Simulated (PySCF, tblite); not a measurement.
**C₇H₈O₂S: geometry, infrared bands and NMR shifts**

What infrared bands and NMR shifts should C₇H₈O₂S (`c1csc(C2OCCO2)c1`) show?

Computed with tblite 0.8.0 and PySCF 2.14.0, with density-fitted response routines of our own, on a single molecule in the gas phase. Atoms are numbered from 0 throughout.

## (1) Starting geometry

18 atoms, charge 0, multiplicity 1; geometry from: force field or distance geometry start.

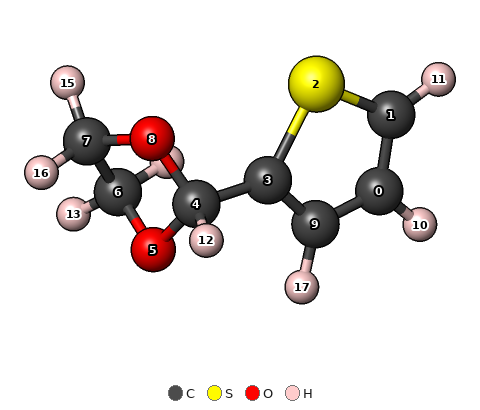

The starting geometry (carbon dark grey, sulfur yellow, oxygen red, hydrogen pink), atoms numbered.

## (2) Geometry optimisation with GFN2-xTB

What the job is given:

```
{"job": {"kind": "relax", "xc": "GFN2-xTB", "basis": "xTB"}, "charge": 0, "multiplicity": 1}
C      2.727700     0.415200    -0.151000
C      2.770600    -0.254600     1.021800
S      1.297300    -1.133100     1.144200
C      0.619400    -0.524500    -0.469000
C     -0.662300    -0.824900    -1.124800
O     -1.177000     0.397000    -1.601300
C     -1.739100     0.940900    -0.428600
C     -2.521100    -0.289900     0.009700
O     -1.555200    -1.283100    -0.173900
C      1.613900     0.276400    -0.906000
H      3.567200     1.062700    -0.461900
H      3.571900    -0.254900     1.744200
H     -0.578500    -1.495100    -2.002700
H     -2.350100     1.816500    -0.601100
H     -0.875300     1.114000     0.266400
H     -2.891600    -0.235300     1.059800
H     -3.333500    -0.519200    -0.713900
H      1.507000     0.798200    -1.888300
```

On the command line:

```bash
> OMP_NUM_THREADS=1 python probes_run.py task.json out
```

The driver reads the jobs from task.json and runs them one after another.

The log of the run:

```text
step      E/eV     max force
  0    -827.06164    3.873
  1    -827.41169    1.830
  2    -827.51840    0.761
  3    -827.60092    0.667
  4    -827.65216    0.801
  5    -827.70939    0.498
  6    -827.73097    0.342
  7    -827.75365    0.353
  8    -827.77092    0.313
  9    -827.77957    0.173
 10    -827.78366    0.142
 11    -827.78768    0.198
 12    -827.79285    0.222
 13    -827.79902    0.250
 14    -827.80617    0.220
 15    -827.81469    0.235
 16    -827.82480    0.262
 17    -827.83567    0.235
 18    -827.84572    0.256
 19    -827.85414    0.198
 20    -827.86083    0.200
 21    -827.86593    0.170
 22    -827.86992    0.178
 23    -827.87334    0.194
 24    -827.87641    0.167
 25    -827.87906    0.161
 26    -827.88146    0.141
 27    -827.88415    0.151
 28    -827.88762    0.179
 29    -827.89168    0.170
 30    -827.89567    0.194
 31    -827.89926    0.195
 32    -827.90226    0.149
 33    -827.90447    0.132
 34    -827.90557    0.092
 35    -827.90658    0.071
 36    -827.90719    0.056
 37    -827.90793    0.062
 38    -827.90825    0.048
 39    -827.90850    0.033
 40    -827.90865    0.030
 41    -827.90885    0.038
 42    -827.90904    0.036
 43    -827.90922    0.030
 44    -827.90938    0.031
 45    -827.90955    0.028
 46    -827.90974    0.032
 47    -827.90995    0.040
 48    -827.91017    0.036
 49    -827.91042    0.035
 50    -827.91069    0.046
 51    -827.91098    0.047
 52    -827.91125    0.034
 53    -827.91146    0.029
 54    -827.91163    0.029
 55    -827.91178    0.029
 56    -827.91193    0.030
 57    -827.91210    0.036
 58    -827.91231    0.037
 59    -827.91253    0.039
 60    -827.91273    0.035
 61    -827.91290    0.030
 62    -827.91306    0.028
 63    -827.91326    0.035
 64    -827.91346    0.051
 65    -827.91369    0.044
 66    -827.91397    0.053
 67    -827.91452    0.058
 68    -827.91493    0.071
 69    -827.91563    0.063
 70    -827.91612    0.111
 71    -827.91673    0.063
 72    -827.91743    0.046
 73    -827.91844    0.059
 74    -827.91883    0.050
 75    -827.91921    0.038
 76    -827.91943    0.034
 77    -827.91964    0.027
 78    -827.91978    0.022
 79    -827.91985    0.014
 80    -827.91989    0.014
 81    -827.91992    0.012
 82    -827.91995    0.010
 83    -827.91996    0.006
```

Step by step: (not every step is listed)

| step | energy from step 0 (eV) | largest force (eV/Å) |
| --- | --- | --- |
| 0 | 0.0000 | 3.8726 |
| 1 | -0.3501 | 1.8303 |
| 2 | -0.4568 | 0.7610 |
| 3 | -0.5393 | 0.6666 |
| 4 | -0.5905 | 0.8011 |
| 5 | -0.6477 | 0.4981 |
| 6 | -0.6693 | 0.3422 |
| 7 | -0.6920 | 0.3528 |
| 8 | -0.7093 | 0.3134 |
| 15 | -0.7531 | 0.2345 |
| 22 | -0.8083 | 0.1783 |
| 29 | -0.8300 | 0.1696 |
| 36 | -0.8456 | 0.0561 |
| 43 | -0.8476 | 0.0297 |
| 50 | -0.8491 | 0.0464 |
| 57 | -0.8505 | 0.0362 |
| 64 | -0.8518 | 0.0511 |
| 71 | -0.8551 | 0.0627 |
| 78 | -0.8581 | 0.0224 |
| 79 | -0.8582 | 0.0142 |
| 80 | -0.8582 | 0.0136 |
| 81 | -0.8583 | 0.0118 |
| 82 | -0.8583 | 0.0104 |
| 83 | -0.8583 | 0.0062 |

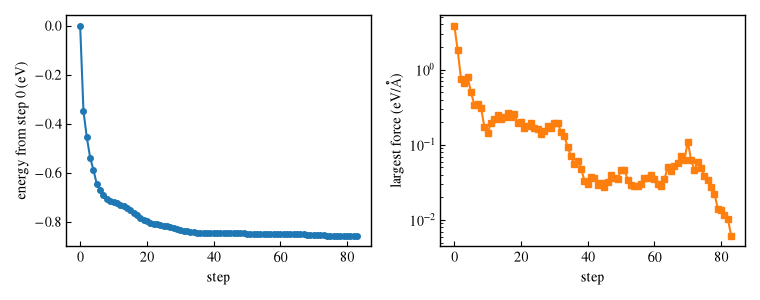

Energy and force, step by step.

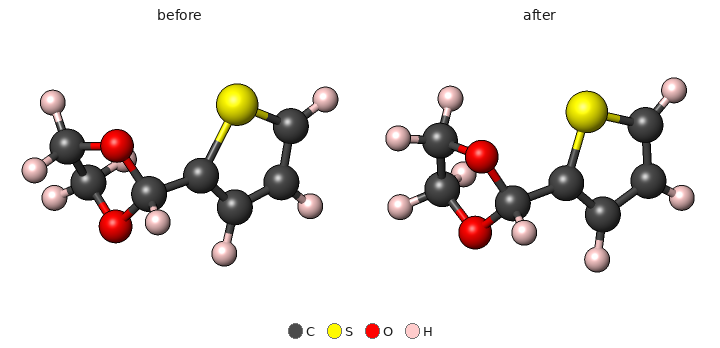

The geometry before (left) and after (right).

Close pairs (by a distance rule), those that changed most:

| bond | before (Å) | after (Å) | change (Å) |
| --- | --- | --- | --- |
| S2–C3 | 1.853 | 1.726 | -0.126 |
| C0–C9 | 1.353 | 1.413 | +0.060 |
| C9–H17 | 1.117 | 1.075 | -0.043 |
| C3–C4 | 1.471 | 1.505 | +0.035 |
| C0–H10 | 1.105 | 1.075 | -0.030 |
| C6–H14 | 1.122 | 1.098 | -0.024 |
| C4–O8 | 1.383 | 1.406 | +0.024 |
| C7–H15 | 1.115 | 1.095 | -0.020 |

The final coordinates are the input of the step that follows.

## (3) Infrared spectrum with GFN2-xTB

What the job is given:

```
{"job": {"kind": "ir", "xc": "GFN2-xTB", "basis": "xTB"}, "charge": 0, "multiplicity": 1}
C      2.822135     0.358183    -0.079945
C      2.558317    -0.358018     1.041763
S      1.004125    -1.094014     0.995848
C      0.708316    -0.425552    -0.568195
C     -0.600749    -0.694497    -1.260842
O     -1.223797     0.489406    -1.683446
C     -1.937671     0.954821    -0.557639
C     -2.300933    -0.335186     0.206111
O     -1.509546    -1.340310    -0.403865
C      1.757735     0.319311    -1.008486
H      3.738869     0.894494    -0.247323
H      3.181465    -0.503430     1.901434
H     -0.441725    -1.325859    -2.146717
H     -2.805187     1.508043    -0.915364
H     -1.304796     1.610162     0.055142
H     -2.065587    -0.260667     1.272613
H     -3.350601    -0.613168     0.080776
H      1.760871     0.822598    -1.958281
```

The log of the run:

```text
mode    cm-1     km/mol
  1      -4.9      0.71
  2      73.0      4.99
  3      93.9      0.81
  4     127.4      1.97
  5     198.7      7.20
  6     329.3     12.31
  7     398.9      0.28
  8     450.7      0.83
  9     529.1      0.88
 10     608.3      7.04
 11     698.0      3.38
 12     730.3      9.53
 13     740.3      3.13
 14     745.8     16.67
 15     799.7      9.36
 16     824.2      7.69
 17     849.9     11.92
 18     850.7      1.08
 19     870.6      4.83
 20     955.5     74.36
 21     976.0     26.95
 22     992.6      6.22
 23    1056.4     10.38
 24    1060.0     15.68
 25    1075.0      6.02
 26    1088.3    131.34
 27    1117.1     10.07
 28    1156.9     62.04
 29    1172.8      0.79
 30    1175.6     11.05
 31    1185.1      7.46
 32    1226.2     12.13
 33    1279.6     46.65
 34    1282.4     10.97
 35    1289.1      4.01
 36    1341.4      3.50
 37    1464.9     12.80
 38    1465.8      4.11
 39    1485.7      0.53
 40    1563.9      5.97
 41    2890.7      4.94
 42    2893.5     53.76
 43    2927.5     43.29
 44    2959.1     32.02
 45    3004.3     25.61
 46    3128.3     14.68
 47    3140.3     17.61
 48    3165.6      6.86
```

Which atoms move in the most intense modes:

| cm⁻¹ | km/mol | atoms |
| --- | --- | --- |
| 956 | 74.4 | C4 32 %, H12 16 %, O8 14 %, C7 12 % |
| 976 | 26.9 | C6 27 %, C7 22 %, O5 14 %, C4 14 % |
| 1088 | 131.3 | O5 20 %, C4 20 %, C6 14 %, C7 13 % |
| 1157 | 62.0 | C3 39 %, C4 19 % |
| 1280 | 46.6 | H12 75 %, C4 13 % |
| 2894 | 53.8 | H14 50 %, H12 41 % |
| 2928 | 43.3 | H15 79 % |
| 2959 | 32.0 | H16 83 %, H15 12 % |

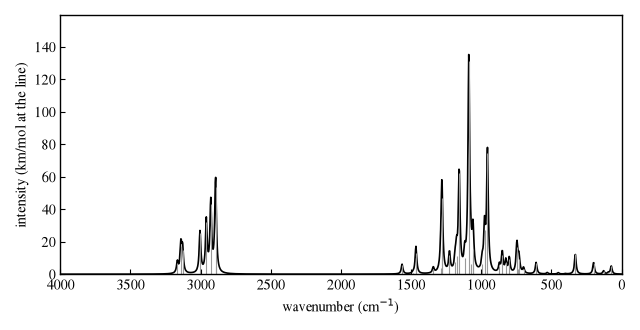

The infrared spectrum from these modes, unscaled. Lines are broadened to a width of 14 cm⁻¹ (Lorentzian).

## (4) Shielding tensors: PBE0/pcSseg-1

Same as in step 3 but for these lines:

```diff
@@ -1,2 +1,2 @@
-{"job": {"kind": "ir", "xc": "GFN2-xTB", "basis": "xTB"}, "charge": 0, "multiplicity": 1}
+{"job": {"kind": "nmr", "xc": "PBE0", "basis": "pcSseg-1"}, "charge": 0, "multiplicity": 1}
 C      2.822135     0.358183    -0.079945
```

With the program's defaults for keys left out, this is: GIAO PBE0/pcSseg-1 NMR shielding, non-relativistic, gas phase.

The log of the run:

```text
coarse grid: 16360 points
cycle   1  E = -819.2869507261  dE =  1.974e+00  |g| = 7.617e-01  |ddm| = 4.248e+00
cycle   2  E = -819.1754257249  dE =  1.115e-01  |g| = 1.087e+00  |ddm| = 1.612e+00
cycle   3  E = -819.3933403981  dE = -2.179e-01  |g| = 1.037e-01  |ddm| = 1.087e+00
cycle   4  E = -819.3951163359  dE = -1.776e-03  |g| = 6.328e-02  |ddm| = 1.772e-01
cycle   5  E = -819.3960865273  dE = -9.702e-04  |g| = 1.442e-02  |ddm| = 7.368e-02
cycle   6  E = -819.3961274934  dE = -4.097e-05  |g| = 5.688e-03  |ddm| = 1.741e-02
cycle   7  E = -819.3961351061  dE = -7.613e-06  |g| = 1.385e-03  |ddm| = 6.607e-03
final grid: 155600 points
cycle   8  E = -819.4811483517  dE = -2.739e-05  |g| = 1.551e-02  |ddm| = 3.670e-02
cycle   9  E = -819.4810909011  dE =  5.745e-05  |g| = 2.299e-02  |ddm| = 3.146e-02
cycle  10  E = -819.4811949187  dE = -1.040e-04  |g| = 1.295e-03  |ddm| = 2.107e-02
cycle  11  E = -819.4811953227  dE = -4.040e-07  |g| = 4.322e-04  |ddm| = 2.048e-03
cycle  12  E = -819.4811953608  dE = -3.802e-08  |g| = 1.571e-04  |ddm| = 5.156e-04
cycle  13  E = -819.4811953664  dE = -5.653e-09  |g| = 3.680e-05  |ddm| = 1.825e-04
cycle  14  E = -819.4811953667  dE = -3.133e-10  |g| = 1.385e-05  |ddm| = 5.464e-05
converged SCF energy = -819.4811953667

GIAO shielding tensors (ppm)
atom      isotropic    diamagn.    paramagn.     s11        s22        s33       span
  0 C       54.254     254.761    -200.507    -27.379     41.659    148.481    175.860
  1 C       53.649     262.732    -209.083    -36.159     50.951    146.157    182.315
  2 S      267.569    1057.477    -789.908    111.410    291.992    399.304    287.894
  3 C       31.196     265.720    -234.524    -37.258     26.774    104.071    141.329
  4 C       80.546     242.868    -162.322     46.097     88.168    107.371     61.274
  5 O      228.793     398.202    -169.408    132.904    243.550    309.926    177.022
  6 C      121.136     247.898    -126.762     82.892    110.676    169.839     86.947
  7 C      119.788     246.034    -126.246     84.138    106.569    168.657     84.519
  8 O      248.186     397.649    -149.463    148.665    252.760    343.135    194.470
  9 C       58.188     249.329    -191.142    -23.573     41.385    156.752    180.325
 10 H       24.484      29.877      -5.393     21.261     24.706     27.485      6.223
 11 H       24.629      31.057      -6.428     21.618     24.319     27.950      6.332
 12 H       24.945      28.918      -3.973     21.900     23.485     29.450      7.550
 13 H       27.597      28.127      -0.530     23.268     25.310     34.212     10.944
 14 H       27.929      30.866      -2.937     24.861     26.398     32.529      7.668
 15 H       27.491      29.909      -2.418     23.037     26.761     32.676      9.640
 16 H       27.555      27.642      -0.087     22.793     24.929     34.942     12.149
 17 H       24.520      32.052      -7.532     21.075     23.758     28.725      7.650
```

Wall time 50 s (1 thread of Arm Neoverse V1, shared host); peak memory 0.96 GiB.

Shifts follow as δ = σ(reference) − σ, with reference shieldings (ppm) from runs at the same level and on the same kind of geometry: ¹H TMS 31.72, ¹³C TMS 186.9, ¹⁷O H2O 336.1, ³³S CS2 504. The references are single molecules in the gas phase, so shifts against H2O, NH3 or PH3 are not on the usual liquid scales. Atoms listed in one row are averaged.

| atoms | environment | σ (ppm) | δ (ppm) | δ scaled to CDCl3 |
| --- | --- | --- | --- | --- |
| C3 | substituted aromatic carbon next to the ring sulfur | 31.2 | 155.7 | 145.7 |
| C1 | aromatic CH next to the ring sulfur | 53.6 | 133.3 | 123.8 |
| C0 | aromatic CH | 54.3 | 132.7 | 127.6 |
| C9 | aromatic CH | 58.2 | 128.7 | 123.7 |
| C4 | sp3 carbon bearing two oxygens | 80.5 | 106.4 | 101.9 |
| C6, C7 | sp3 CH2 bonded to O | 120.5 | 66.5 | 63.0 |
| H10 | hydrogen on an aromatic CH | 24.48 | 7.23 | 6.92 |
| H17 | hydrogen on an aromatic CH | 24.52 | 7.20 | 6.89 |
| H11 | hydrogen on an aromatic CH next to the ring sulfur | 24.63 | 7.09 | 6.79 |
| H12 | hydrogen on an sp3 carbon bearing two oxygens | 24.94 | 6.77 | 6.49 |
| H13, H16 | hydrogen on an sp3 CH2 bonded to O | 27.58 | 4.14 | 4.01 |
| H14, H15 | hydrogen on an sp3 CH2 bonded to O | 27.71 | 4.01 | 3.88 |
| S2 | aromatic ring sulfur | 268 | 236 | – |
| O5, O8 | ether oxygen | 238.5 | 97.6 | – |

The scaled column applies a straight-line fit of computed shieldings to shifts measured in CDCl3, with any fitted terms for Cl, Br or S neighbours (root-mean-square error 0.16 ppm for H, 1.9 ppm for C).

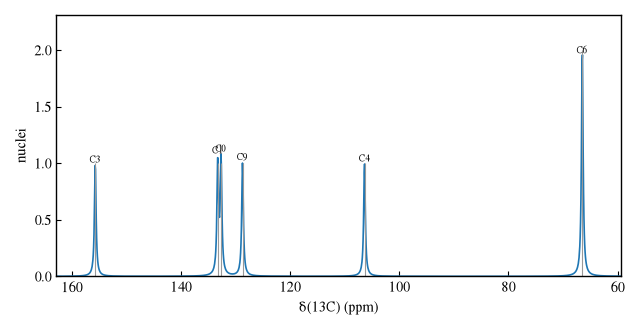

¹³C lines at the computed shifts, without couplings. Lines are broadened to a width of 0.36 ppm (Lorentzian).

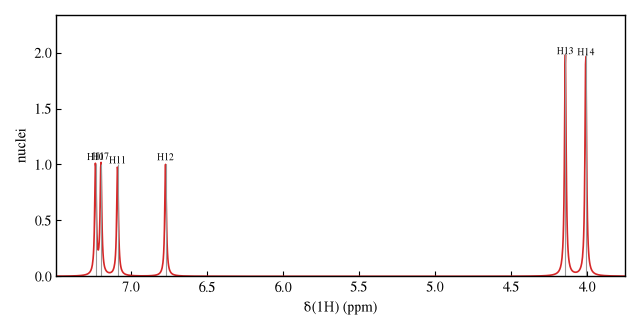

¹H lines at the computed shifts, without couplings. Lines are broadened to a width of 0.01 ppm (Lorentzian).

The run also stored atomic charges by several schemes (e):

| atoms | Mulliken | IAO | Hirshfeld | ESP fit |
| --- | --- | --- | --- | --- |
| C0 | -0.04 | -0.18 | -0.07 | -0.30 |
| C1 | -0.27 | -0.32 | -0.09 | -0.21 |
| S2 | 0.31 | 0.35 | 0.11 | 0.08 |
| C3 | -0.44 | -0.20 | -0.05 | -0.25 |
| C4 | 0.41 | 0.26 | 0.10 | 0.48 |
| O5, O8 | -0.49 | -0.40 | -0.15 | -0.40 |
| C6, C7 | 0.03 | -0.08 | 0.00 | 0.05 |
| C9 | 0.02 | -0.19 | -0.07 | 0.02 |

Mulliken charges:

C0 -0.04; C1 -0.27; S2 0.31; C3 -0.44; C4 0.41; O5 -0.48; C6 0.02; C7 0.04; O8 -0.51; C9 0.02; H10 0.09; H11 0.12; H12 0.15; H13 0.13; H14 0.12; H15 0.12; H16 0.13; H17 0.08

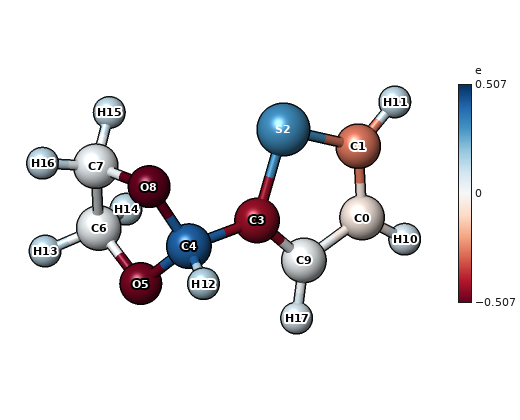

Mulliken charges, as colours on the atoms.

Mayer bond orders: C0–C1 1.58, C1–S2 1.16, S2–C3 1.17, C3–C4 0.94, C4–O5 1.00, O5–C6 0.92, C6–C7 1.03, C7–O8 0.91, C3–C9 1.54, C9–C0 1.27, O8–C4 0.97.

Ring of atoms C0, C1, S2, C3, C9: NICS(0) -12.6, NICS(1) -11.4, NICS(1)zz -26.6 ppm.

Ring of atoms C4, O5, C6, C7, O8: NICS(0) -10.7, NICS(1) -3.9, NICS(1)zz -10.3 ppm.

Orbitals, density, ELF and potential are computed afterwards from the orbital file.

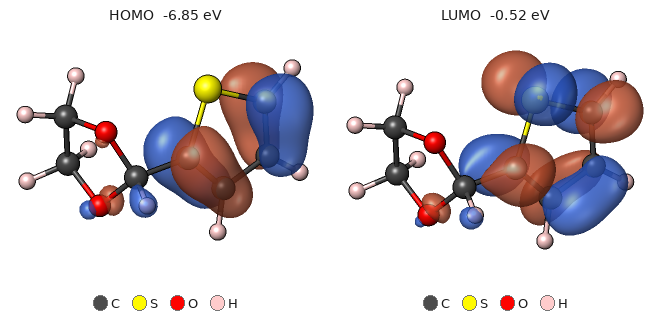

Frontier orbitals at PBE0/pcSseg-1; each surface holds 70 % of the orbital's density, blue and red mark the sign.

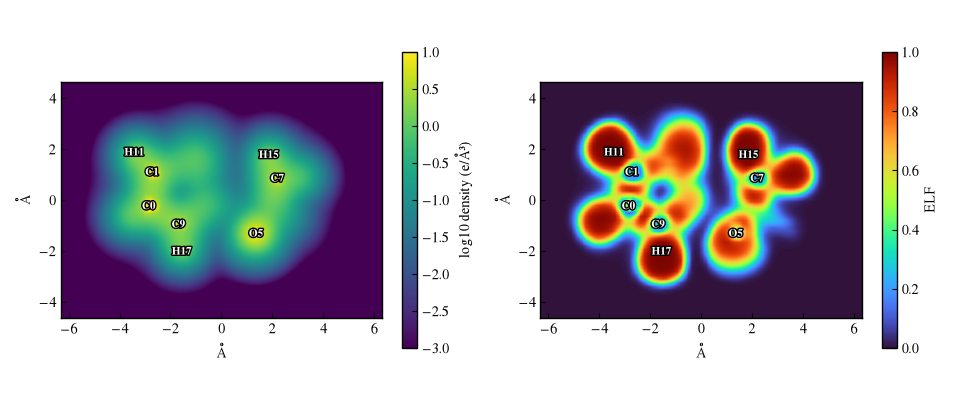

Density (left) and ELF (right) in a plane through or near 8 of the atoms.

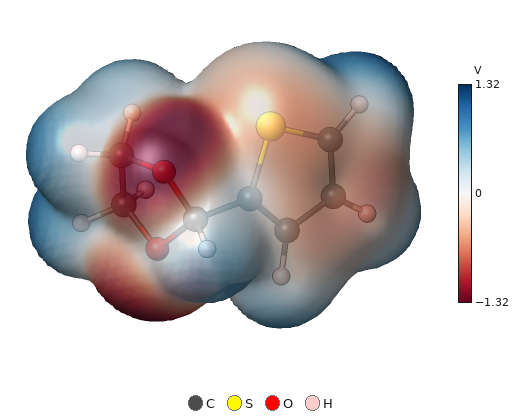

The potential that a unit positive charge feels on the 0.002 e/bohr³ surface, from -1.32 V near O8 to 1.05 V near H11.

## (5) Results

```
                                 quantity                                        value
strongest single infrared mode (GFN2-xTB)                        1088 cm⁻¹, 131 km/mol
             zero-point energy (GFN2-xTB)                                85.0 kcal/mol
   ¹³C shifts against TMS (PBE0/pcSseg-1)  155.7, 133.3, 132.7, 128.7, 106.4, 66.5 ppm
    ¹H shifts against TMS (PBE0/pcSseg-1)       7.23, 7.20, 7.09, 6.77, 4.14, 4.01 ppm
   ³³S shifts against CS2 (PBE0/pcSseg-1)                                      236 ppm
   ¹⁷O shifts against H2O (PBE0/pcSseg-1)                                     97.6 ppm
    surface potential, least and greatest                           -1.32 V and 1.05 V
```

What this shows: The optimisation took 83 steps and gained 0.858 eV; among the bonded pairs, S2–C3 changed most, from 1.853 to 1.726 Å. The lowest mode is slightly imaginary (5i cm⁻¹), a soft motion within the noise of the Hessian, so the minimum is not strictly shown. The strongest single mode, at 1088 cm⁻¹, is spread over several atoms, O5, C4, C6, C7 among them. GFN2-xTB is a fitted tight-binding method: band positions and strengths are rough. Its intensities can rank the bands wrongly. At PBE0/pcSseg-1: The widest tensor belongs to S2: span 288 ppm, with a paramagnetic part of -790 ppm. NICS(1)zz of -27 ppm above the planar ring from C0 marks a diatropic (aromatic) ring current. By nearest atom (PBE0/pcSseg-1), the HOMO sits on C1, C3 about 30 % each; C0, C9 about 12 % each and the LUMO on C1, C3 about 21 % each; S2 20 %.
